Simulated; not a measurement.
The electronic bands computed for Ge wire along [100], 25 atoms a period, H-terminated.

Computed with an electronic-structure code: DFT PBE, plane waves, PAW; bands of a perfect wire; PAW set soft_1. Settings: cutoff 420 eV, 1×1×14 k-mesh, Fermi-Dirac occupations, smearing width 0.05 eV, PAW set soft 1. The program's warnings: k point list ram cut and xc potential rough in thin density.

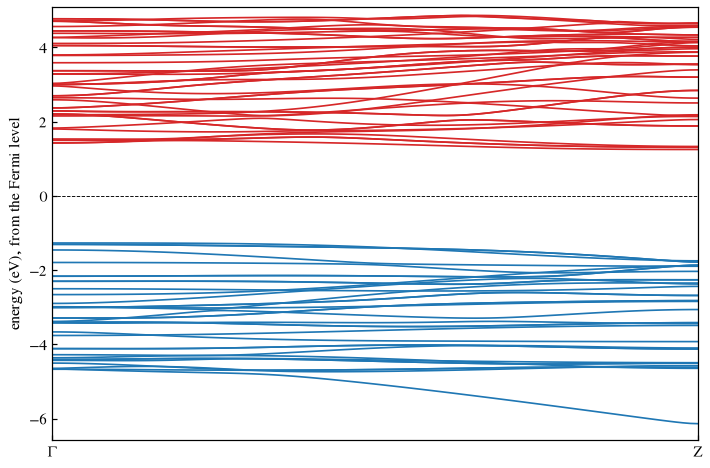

Electronic bands along the path; lines of filled and empty bands in two colours.

**Question.** What does this show?

The path shows an indirect gap of 2.52 eV (valence top at Γ, conduction bottom at Z). The least direct gap is 2.69 eV. The 370 valence electrons fill 185 bands exactly, which allows a gap.

The electronic bands at the labelled points (eV, zero at the Fermi level; v1 is the highest filled band, c1 the lowest empty one):

```tsv
point	v4	v3	v2	v1	c1	c2	c3	c4
Γ	-1.46	-1.31	-1.31	-1.27	1.42	1.43	1.50	1.50
Z	-1.87	-1.78	-1.78	-1.75	1.25	1.31	1.31	1.33
```

The run (SCF, bands and DOS, PBE, Ge5H4, 45 atoms, k-mesh 1×1×14, cutoff 420 eV) took 27 min on 4 threads of Intel Xeon Platinum 8259CL at 2.50GHz (Skylake/Cascade Lake), shared host.

[Logs are printed without paths, hosts, clocks, repeated set-up lines and the standing remarks that a program may print on its own settings, such as how far it seeks lower states.]

[Hosts, paths, dates, database ids (printed as entryN), source tags and the programs' standing remarks are cut or masked in the printed files.]
